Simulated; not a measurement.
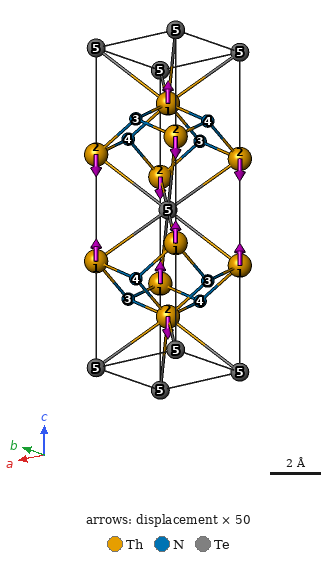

A relaxation of solid Th₂TeN₂ (built on the La2O2Te type) (coarse preliminary run). The starting structure is drawn; purple arrows show the displacements (the part carried along by the change of the cell is left out), magnified 50 times.

A ball-and-stick model of the conventional cell (2 times the calculation's cell), seen from a free direction. Lengths and directions refer to the drawn axes.

Case: volume 22.931 Å^3/atom.

Level of theory: DFT PBE, scalar-relativistic, plane waves, PAW. Settings: plane-wave cutoff 420 eV; k-point mesh 6 × 6 × 6; occupations gaussian; smearing width 0.05 eV; no spin polarisation; cell relaxed at fixed volume; force threshold 0.01 eV/Å; at most 40 steps.

Q: Which element moves most?

A: Thorium: up to 0.020 Å, against 0.000 Å for nitrogen.

Q: What did the optimiser do to the structure, and how much energy did it gain?

A: The largest moves relative to the cell, 0.020 Å, are those of Th1 and Th2. Th1 goes along +c. N and Te stay in place. The drawn cell changes at constant volume: a = b 4.127 → 4.137 Å (+0.2 %), c 13.466 → 13.399 Å (−0.5 %). Among the contacts that change: Th1–Te5 3.681 → 3.668 Å, Th1–N3 2.349 → 2.360 Å. The space group stays I4/mmm (No. 139). After 2 accepted moves (4 points after the start) the energy has fallen by 2.3 meV per atom. Largest force component: 0.51 eV/Å at the start, 0.0017 eV/Å at the end. Pressure: −1.10 GPa at the start and −2.31 GPa at the end. The line search rejected the trial step at point 1 of the run. At 1 point the geometry stayed and the basis and grid were re-selected for the new cell (energy shift of less than 0.05 meV per atom at most each time).

The PBE fixed-volume relaxation behind this (5 atoms in its input) took 25 s of wall time on 8 threads (processor not recorded). Launch command: `dft run input.yaml --threads 8 --pin off --max-ram 14336MiB --backend cpu --events-out ev --progress --plain --runs-dir out`. The program was a development build.
